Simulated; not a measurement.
# Structure: In₂Se₃ quintuple layer monolayer

In₂Se₃ quintuple layer monolayer; a = 3.960 Å in the plane. Cell and atoms were relaxed with PBE with D3(BJ) dispersion.

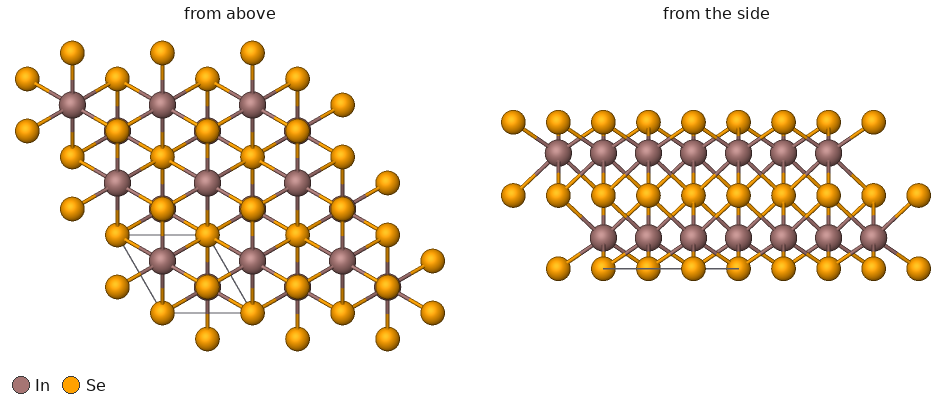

From bottom to top the planes hold Se, In, Se, In, Se, and the layer measures 6.44 Å from the lowest to the highest nuclei. Around each In lie six Se, at the corners of a distorted octahedron, 2.66–2.95 Å away. Seen from above, the upper and lower neighbours of In show at different places, turned by about 60°, which tells the octahedron from a prism.

Run time: 34 s on 2 threads of AMD EPYC 9B45 (Zen 5), shared host (cell relaxation, PBE-D3(BJ), In2Se3, 5 atoms, k-mesh 12×12×1, cutoff 420 eV).
